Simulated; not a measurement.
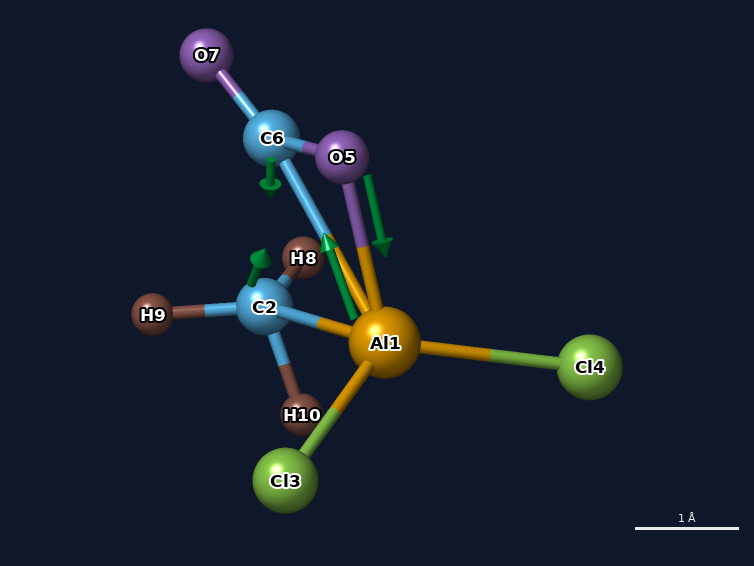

Arrows show the forces on the atoms, 1 Å of arrow for 1 eV/Å; forces under a tenth of the largest aren't drawn. Level of theory: PBE0-D4/def2-SVP.

Along which bond is the force strongest?

Al1–O5, now 1.910 Å: the forces pull its atoms together, so a first step downhill shortens it.

List the force components in the frame of the picture (x right, y up, z towards the viewer), in eV/Å.

```json
{"atom": "Al1", "Fx": "−0.30", "Fy": "0.85", "Fz": "0.02"}
{"atom": "C2", "Fx": "0.13", "Fy": "0.35", "Fz": "0.44"}
{"atom": "Cl3", "Fx": "0.00", "Fy": "0.00", "Fz": "0.00"}
{"atom": "Cl4", "Fx": "0.00", "Fy": "0.00", "Fz": "0.00"}
{"atom": "O5", "Fx": "0.18", "Fy": "−0.81", "Fz": "−0.19"}
{"atom": "C6", "Fx": "−0.01", "Fy": "−0.39", "Fz": "−0.27"}
{"atom": "O7", "Fx": "0.00", "Fy": "0.00", "Fz": "0.00"}
{"atom": "H8", "Fx": "0.00", "Fy": "0.00", "Fz": "0.00"}
{"atom": "H9", "Fx": "0.00", "Fy": "0.00", "Fz": "0.00"}
{"atom": "H10", "Fx": "0.00", "Fy": "0.00", "Fz": "0.00"}
```

The PBE0-D4/def2-SVP run behind this (10 atoms in its input) took 55 s of wall time on 8 threads of Arm Neoverse V1. Launch command: `dft run in.yaml --threads 8 --pin off --events-out ev --progress --plain --max-ram 19148MiB`. The host was shared with other jobs. The program was a development build.
